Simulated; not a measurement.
# LiCaCl3 (model cell, started as cubic perovskite with Ca in the octahedra): a soft mode frozen in, part 3 of 3

Aim: this structure of LiCaCl3 (model cell, started as cubic perovskite with Ca in the octahedra) is to be tested for unstable modes, and one is followed downhill.

DFT PBEsol, scalar-relativistic, plane waves, PAW; PAW set soft_1.

So far. Step 5 (Energy along the mode, all amplitudes (two of the runs …): The lowest of the steps tried is the last one, at 0.6 Å, 31.1 meV/atom below the parent; the bottom of the well need not coincide with a step. Step 7 (The new phase in its own primitive cell): The forces vanish by symmetry and the pressure is 0.000 GPa, within the tolerances set. The cell now holds 29.99 Å³/atom. The relaxed cell has a = 5.327, c = 5.283 Å (conventional setting).

The structure was built from a prototype and need not be the compound's stable phase.

### Step 8. Modes of the new phase

A relaxed structure may still be a saddle point, so its zone-centre modes are computed. The response to a homogeneous field gives the Born charges and the dielectric tensor.

input.yaml reads:

```yaml
crystal:
  lattice:
    - [5.3274646243, 0.0, 0.0]
    - [0.0, 5.3274646243, 0.0]
    - [0.0, 0.0, 5.2833260665]
  atoms:
    - { symbol: Li, position: [0.0, 0.0, 0.0] }
    - { symbol: Ca, position: [0.5, 0.5, 0.0] }
    - { symbol: Cl, position: [0.5, 0.0, 0.0] }
    - { symbol: Cl, position: [0.5, 0.5, 0.5] }
    - { symbol: Cl, position: [0.0, 0.5, 0.0] }
kpoints:
  mp_grid: { grid: [4, 4, 4] }
hamiltonian:
  xc: pbesol
  pseudopotentials: { kind: paw, paw: { folder: soft_1 }, xc_functional: pbe }
scf:
  occupations: { method: fixed }
output:
  eigenvalues: true
phonons:
  method: dfpt
  dielectric: true
  rigid_motions: translations
```

Started as:

```console
$ dft run input.yaml --threads 4 --pin off --max-ram 16384MiB --backend cpu --events-out ev --progress --plain --runs-dir out
```

Numbers of over 12 decimals in the logs are rounded to 6 here.

The log of the run:

```text
[...]
Crystal: 5 atoms, lattice volume = 149.951 Å³
Basis set: ecut = 420 eV, 2945 PW (Γ), exchange–correlation on 72×72×72 points (8 copies of the dense FFT grid, shifted against one another)
Bands: 22, of which v1, the nominal top of the filled ones, is band 17 counted from 1 (16 counted from 0)
Symmetry: 16 space group operations
k-points: 36 of 64 (irreducible under 1 space group operation, time reversal used)
[...]
SCF iter   1: F=—  HF=-5191.981028 eV  |F-HF|=—  |Δ(HF+E_count)|=         —  Δρ=5.22e-2  dr2=8.46e0  ethr=3.10e-3  ⟨swp⟩=6.1  Hψ=4242  notcnv=0  defer=84
[...]
SCF iter  12: F=-5189.212881 eV  HF=-5189.212881 eV  |F-HF|=2.18e-11  |Δ(HF+E_count)|=  1.55e-10  Δρ=5.72e-8  dr2=5.24e-12  ethr=1.00e-12  ⟨swp⟩=7.0  Hψ=3839  notcnv=0
SCF 1 converged in 12 iterations: F = -5189.212881 eV  dr2 = 5.24e-12
[...]
DFPT response loops at Γ: preconditioner auto → none (the input reference at scf.mixing.eps_inf says where Resta's filter doesn't serve); β = 0.50; Broyden in place of MSR1
── the response to a field inside a basis, on 4×4×4 k-points: an SCF that follows is theirs, and a resumed run solves both again ──
Bands: 18, of which v1, the nominal top of the filled ones, is band 17 counted from 1 (16 counted from 0)
k-points: 6 of 64
[...]
Eigensolver: Dense (6 Hₖ)
SCF iter   1: F=—  HF=-5189.208469 eV  |F-HF|=—  |Δ(HF+E_count)|=         —  Δρ=7.04e-5  dr2=1.32e-6  ethr=1.00e-1
[...]
SCF iter   3: F=-5189.208472 eV  HF=-5189.208472 eV  |F-HF|=1.16e-9  |Δ(HF+E_count)|=   8.61e-7  Δρ=1.34e-6  dr2=1.92e-9  ethr=1.14e-9
SCF 1 converged in 3 iterations: F = -5189.208472 eV  dr2 = 1.92e-9
[...]
SCF converged after 12 iterations
Free energy (F): -5189.212881 eV
[...]
Internal energy: -5189.212881 eV  (E = F + TS)
E sigma→0 (E₀):  -5189.212881 eV
Fermi energy:    0.360546 eV
[...]
--- Band table (eV; the first three rows and the last of 36) ---
  k-point 0: bands = [... 13 lower, -0.8366, -0.0874, 0.1738, 0.1738, 4.8124, 5.2220, 5.6958, 5.6958, ... 1 higher]
  k-point 1: bands = [... 13 lower, -0.8831, -0.6817, -0.0051, -0.0051, 5.2177, 5.2528, 6.1967, 6.1967, ... 1 higher]
  k-point 2: bands = [... 13 lower, -1.1785, -0.9286, -0.1802, -0.1802, 5.2844, 5.8102, 6.7295, 6.7876, ... 1 higher]
  k-point 35: bands = [... 13 lower, -1.1779, -0.9562, 0.3605, 0.3605, 5.6950, 6.9579, 6.9579, 7.4247, ... 1 higher]
--- Phonons (Γ-DFPT): 9 representative perturbations + reference, on 36 of 64 k-points (Σ response iterations 31) ---
  k mesh reduced under 1 symmetry operation, with k and −k counted as one. Each operation leaves every solved perturbation unchanged. A smaller set is not considered because the run solves the response to a homogeneous field
  ASR residual: 3.967e-4 → 0.000e0 eV/Å²; symmetrization residual: 1.487e-6 eV/Å²
  ASR residual per site (eV/Å²): 3.97e-4 1.78e-5 2.41e-4 1.02e-4 2.41e-4
[...]
ε∞ (high-frequency dielectric tensor):
        2.465774     0.000000     0.000000
        0.000000     2.465774     0.000000
        0.000000     0.000000     2.451019
  softest optical mode at Γ: -75.62 cm⁻¹; the repairs (sum rule, projections) moved no ω² at Γ by more than (4.05 cm⁻¹)²
  Born effective charges Z* (e; rows j = field, columns β = displacement):
    site 0:
         1.36140    0.00000    0.00000
         0.00000    1.36140    0.00000
         0.00000    0.00000    0.68074
    site 1:
         2.29224   -0.00000    0.00000
        -0.00000    2.29224    0.00000
         0.00000    0.00000    2.58564
    site 2:
        -1.16011    0.00000    0.00000
         0.00000   -1.77601    0.00000
         0.00000    0.00000   -0.51181
    site 3:
        -0.71752    0.00000    0.00000
         0.00000   -0.71752    0.00000
         0.00000    0.00000   -2.24275
    site 4:
        -1.77601    0.00000    0.00000
         0.00000   -1.16011    0.00000
         0.00000    0.00000   -0.51181
  Z* charge neutrality: 9.101e-3 e pre-enforcement
  solved inside a basis spanned on kpoints, on 4×4×4 k-points, its susceptibility summed on 8×8×8: ε∞ is read to err by 5.3e-3, Z* by 1.6e-2 e (field_mesh: kpoints solves on kpoints); Z* is corrected for what the basis lacks
  optical modes at Γ without the LO–TO term, one row a degenerate level:
      ω (cm⁻¹)  modes    IR ((D/Å)²/amu)
        -75.62      2            12.6777
         21.52      1             0.0052
         52.96      2             2.3805
         64.41      1             0.0000
        127.91      1             2.4967
        141.21      2             0.4169
        268.64      1             6.5016
        288.11      2             9.4243
  optical modes at Γ + LO–TO along q̂ = [1.0000, 0.0000, 0.0000]:
      ω (cm⁻¹)  modes    IR ((D/Å)²/amu)
        -75.62      1             6.3388
         21.52      1             0.0052
         32.88      1             0.0558
         52.96      1             1.1902
         64.41      1             0.0000
        127.91      1             2.4967
        133.75      1             0.4464
        141.21      1             0.2084
        167.84      1             2.5019
        268.64      1             6.5016
        288.11      1             4.7121
        353.14      1             9.4456
  optical modes at Γ + LO–TO along q̂ = [0.0000, 1.0000, 0.0000]:
      ω (cm⁻¹)  modes    IR ((D/Å)²/amu)
        -75.62      1             6.3388
         21.52      1             0.0052
[...]
167.84      1             2.5019
        268.64      1             6.5016
        288.11      1             4.7121
        353.14      1             9.4456
  optical modes at Γ + LO–TO along q̂ = [0.0000, 0.0000, 1.0000]:
      ω (cm⁻¹)  modes    IR ((D/Å)²/amu)
        -75.62      2            12.6777
         21.81      1             0.0009
         52.96      2             2.3805
         64.41      1             0.0000
        141.21      2             0.4169
        156.39      1             0.7250
        288.11      2             9.4243
        341.04      1             8.2775
```

The job ended after 44 s (4 threads of Arm Neoverse V1, shared host; peak memory 0.83 GiB; 2.7 min of CPU time).

Numbers from this step:

* sum-rule residual before enforcement: 3.97e-4 eV/Å²
* miss of the charge sum rule: 0.009101 e
* estimated error of the dielectric tensor: 0.005268
* estimated error of the Born charges: 0.01605 e
* point group: 4/mmm
* highest optical mode at the zone centre (no LO-TO term): 288.1 cm⁻¹
* lowest optical zone-centre mode: -75.62 cm⁻¹
* mean high-frequency dielectric constant: 2.461
* largest Born charge (third of the trace): 2.39 e
* top of the zone-centre spectrum with the field: 353.1 cm⁻¹

Without the LO-TO term. Patterns of degenerate modes are one choice out of their space. Modes at Γ, with each element's share of the kinetic energy (negative means imaginary):

```tsv
mode	frequency (cm⁻¹)	symmetry	Li %	Ca %	Cl %
1	-75.6	Eu	54	2	44
2	-75.6	Eu	54	2	44
3	0.0	acoustic	5	26	69
4	0.0	acoustic	5	26	69
5	0.0	acoustic	5	26	69
6	21.5	A2u	35	29	36
7	53.0	Eu	9	5	86
8	53.0	Eu	9	5	86
9	64.4	B2u	0	0	100
10	127.9	A2u	60	8	32
11	141.2	Eu	32	28	40
12	141.2	Eu	32	28	40
13	268.6	A2u	0	37	63
14	288.1	Eu	0	39	61
15	288.1	Eu	0	39	61
```

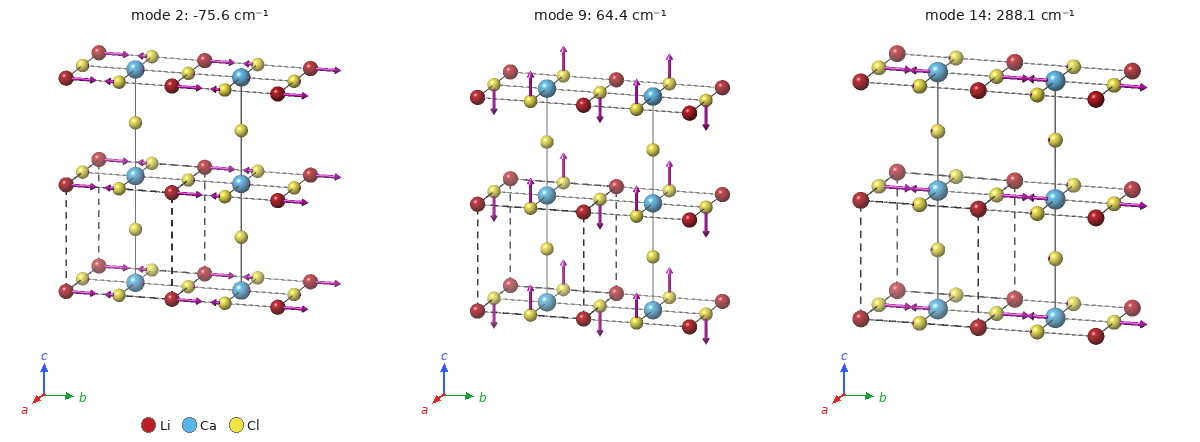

Displacement patterns of modes 2, 9 and 14 at Γ; arrows are exaggerated. 1×2×2 cells are drawn. Some periodic images of atoms are drawn too.

Optical modes at the zone centre, without and with the macroscopic field of the longitudinal modes; each column is sorted by frequency, so a row need not hold one and the same mode. Modes with and without the field, by row:

```tsv
rank among optical modes	no field (cm⁻¹)	q along (1, 0, 0) (cm⁻¹)	q along (0, 0, 1) (cm⁻¹)
1	-75.6	-75.6	-75.6
2	-75.6	21.5	-75.6
3	21.5	32.9	21.8
4	53	53	53
5	53	64.4	53
6	64.4	127.9	64.4
7	127.9	133.8	141.2
8	141.2	141.2	141.2
9	141.2	167.8	156.4
10	268.6	268.6	288.1
11	288.1	288.1	288.1
12	288.1	353.1	341
```

Born charge (rows field, columns displacement) (e), principal values of the symmetric part by kind of site:

```tsv
atom	atoms with these values	low	middle	high	mean
Li1	1	0.68	1.36	1.36	1.13
Ca2	1	2.29	2.29	2.59	2.39
Cl3	2	-1.78	-1.16	-0.51	-1.15
Cl4	1	-2.24	-0.72	-0.72	-1.23
```

In full for Cl4:

```
-0.72  0.00  0.00
 0.00 -0.72  0.00
 0.00  0.00 -2.24
```

High-frequency dielectric tensor:

```
2.47 0.00 0.00
0.00 2.47 0.00
0.00 0.00 2.45
```

Transverse modes; imaginary modes are left out. Infrared lines, with heights relative to the strongest:

```tsv
position (cm⁻¹)	label	relative intensity
22	A2u	0.1
53	Eu	25
64	B2u	0.0
128	A2u	26
141	Eu	4.4
269	A2u	69
288	Eu	100
```

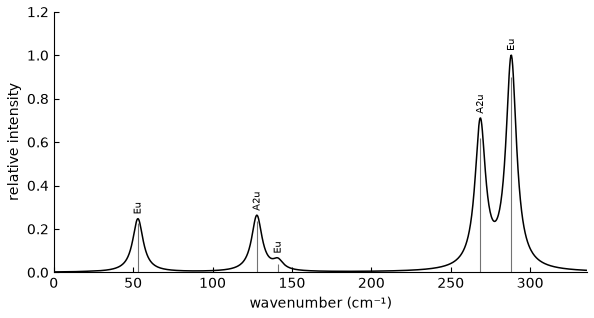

The infrared spectrum, broadened with Lorentzians of width 8 cm⁻¹; bars mark the lines.

Before it was imposed, the acoustic sum rule was missed by 4.0e-4 eV/Å² and the charge sum rule by 0.0091 e. Small misses are needed for a sound result but don't prove that mesh and cutoff are converged. The lowest optical mode is imaginary, 75.6i cm⁻¹, so the energy falls along it.

### Step 9. What came out

```
unstable mode of the parent                                                      : q = (0, 0, 0), 181i cm⁻¹
depth at the lowest point sampled                                                : 31.1 meV/atom
largest atomic shift at that point                                               : 0.6 Å
space group reached (within 0.01 Å)                                              : P4/mmm
energy gained over the parent (first relaxation, on the mesh of the frozen mode) : 146 meV/atom
volume per atom, phase reached                                                   : 30.0 Å³
gap on the k-mesh, phase reached                                                 : 4.45 eV
lowest optical zone-centre mode, phase reached                                   : -75.6 cm⁻¹
highest optical mode at the zone centre (no LO-TO term), phase reached           : 288 cm⁻¹
```

What this shows: Along this mode the structure falls into P4/mmm, 146 meV/atom below the parent. At the parent's cell the well is 31.07 meV/atom deep on the steps tried, with its lowest point at a shift of 0.6 Å. That is the last step tried, so the steps alone don't bracket the bottom of the well. Relaxing atoms and cell changes the gain by +115.08 meV/atom against the lowest step (energies at zero smearing). Most of the total comes from this relaxation. The new phase still has an imaginary mode at the zone centre of its cell, so it is a saddle point on the way to a lower structure. Of the 6 patterns followed to their end from this parent, this one ends 89.0 meV/atom above the lowest, Imma. Each path keeps the symmetry of its pattern, so a lower phase may lie along a pattern not tried. The PAW files were made for PBE and serve the other functionals too. The starting cell was built on a prototype and not taken from a measurement, so the phase need not exist.

[Logs are printed without paths, hosts, clocks, repeated set-up lines and the standing remarks that a program may print on its own settings, such as how far it seeks lower states.]

[Hosts, paths, dates, database ids (printed as entryN), source tags and the programs' standing remarks are cut or masked in the printed files.]
